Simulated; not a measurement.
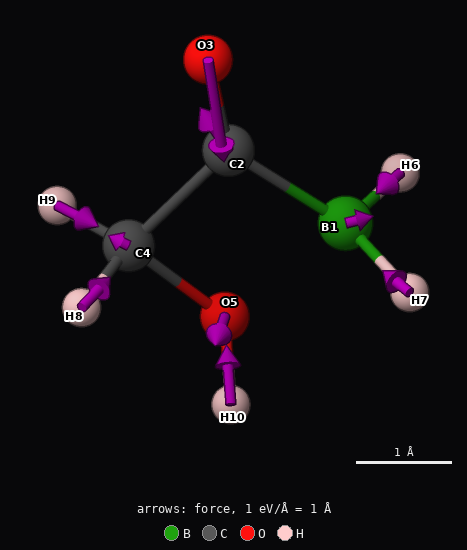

Starting geometry of C2H5BO2 with the computed forces as purple arrows. The picture is a ball-and-stick view, seen at a tilt.

The start comes from PBE-D4/def2-SVP.

All numbers below come from RKS PBE0-D4/def2-TZVP.

Input file:
```yaml
crystal:
  periodic: [false, false, false]
  atoms:
    - {symbol: B, position_ang: [0.639485, 0.335550, -0.982234]}
    - {symbol: C, position_ang: [0.844511, -0.632229, 0.291574]}
    - {symbol: O, position_ang: [1.639995, -1.434178, 0.730977]}
    - {symbol: C, position_ang: [-0.512322, -0.193937, 0.934570]}
    - {symbol: O, position_ang: [-0.790180, 0.810639, -0.118763]}
    - {symbol: H, position_ang: [1.342816, 1.324830, -1.098126]}
    - {symbol: H, position_ang: [0.266526, -0.193763, -2.022404]}
    - {symbol: H, position_ang: [-1.295949, -0.978406, 0.965041]}
    - {symbol: H, position_ang: [-0.449151, 0.322478, 1.913848]}
    - {symbol: H, position_ang: [-1.602330, 0.587915, -0.611584]}
basis:
  gaussian: {orbitals: def2-TZVP}
hamiltonian: {xc: pbe0, dispersion: d4}
relax: {f_tol: 0.005, max_steps: 150}
```

Launched with:
```bash
dft run in.yaml --threads 2 --pin off --events-out ev --progress --plain --max-ram 4352MiB
```

> Is this structure relaxed? If not, where do the atoms go?

It isn't relaxed: the largest force vector, on O3, is 1.37 eV/Å. The final displacements follow the starting forces only in part (cosine between the two patterns 0.62). The largest move after the best rigid fit is that of H8, 0.036 Å. By element the largest moves are H 0.036 Å, O 0.033 Å, C 0.014 Å, B 0.007 Å. Near-neighbour distances that change, for instance: C2–C4 1.564 → 1.540 Å, B1–H7 1.225 → 1.204 Å, B1–H6 1.219 → 1.198 Å, C4–H8 1.109 → 1.091 Å. After 8 geometry steps the energy has fallen by 1.15 kcal/mol. The largest force component goes from 0.94 to 0.0036 eV/Å. Cost: 45 s on 2 threads of Arm Neoverse V1 (shared host).
